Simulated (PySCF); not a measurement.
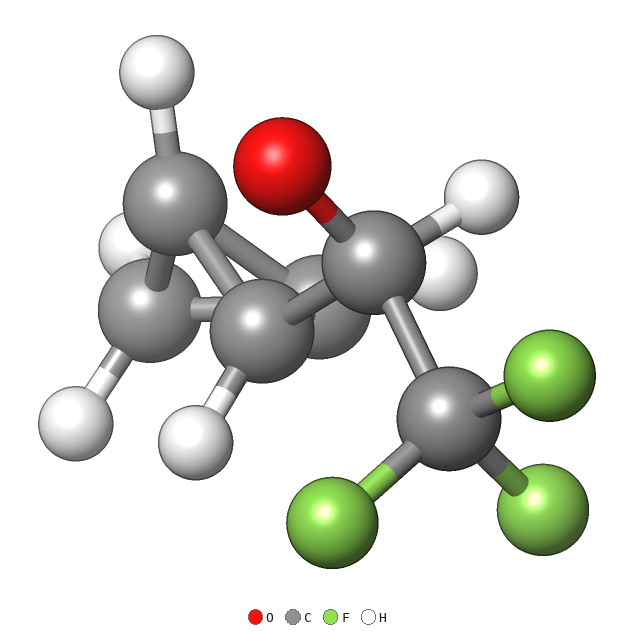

The species is neutral and a spin doublet. Computed geometry: GFN2-xTB optimisation. No frequency run is at hand to confirm it as a minimum. Level of theory: UKS B3LYP, pcH-1 on C F H O, non-relativistic (PySCF 2.14.0).

Q: What is the isotropic g value?

A: 2.01564.

Q: What is the ⟨S²⟩ of the determinant?

A: 0.754.

The run warned: orbitally degenerate or nearly so: second-order g, spin-orbit hyperfine and D do not apply.

The PySCF run behind this (16 atoms in its input) needed 2.3 min of wall time on one thread of Arm Neoverse V1, with a peak memory of 1.1 GiB. The host was shared, so the time is rough.
